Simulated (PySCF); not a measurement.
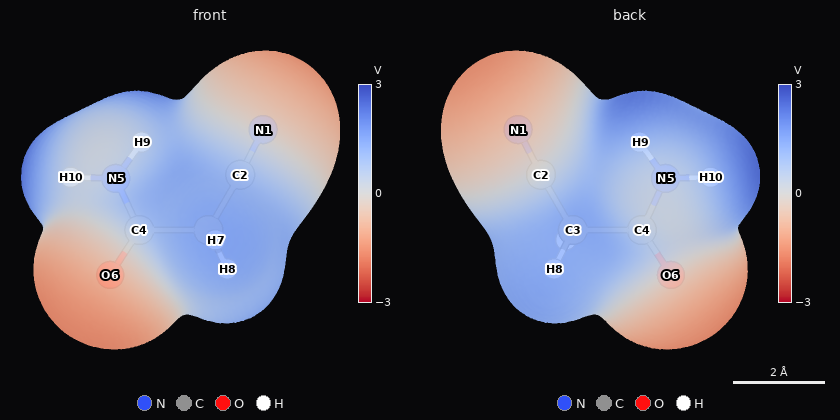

*C3H4N2O (SMILES N#CCC(N)=O). The electrostatic potential painted on the density surface at 0.002 e/bohr³, seen from the front and from behind; red is negative and blue positive.*

Geometry: PBE0-D3(BJ)/def2-SVP.

All numbers below come from PySCF, B3LYP/def2-SVPD, SCF density, gas phase.

```xyz
10

N     2.4630   -0.7157    0.0073
C     1.3223   -0.9100   -0.0336
C    -0.1192   -1.0743   -0.0867
C    -0.9430    0.2245   -0.1055
N    -0.2403    1.3752   -0.0483
O    -2.1483    0.1571   -0.1631
H    -0.4637   -1.6618    0.7780
H    -0.4006   -1.6457   -0.9845
H     0.7705    1.3944   -0.0252
H    -0.7529    2.2468   -0.0734
```

### Where is the surface potential most negative and most positive?

The most negative region (about −1.6 V) lies over O6, the most positive (about +2.4 V) over H10. O6 is a likely acceptor of a hydrogen bond.

### How polar is the molecule by this calculation?

Its dipole moment is 0.81 D.

Cost: the TDDFT B3LYP/def2-SVPD run behind this (10 atoms in its input) took 45 s on one thread (processor not recorded).
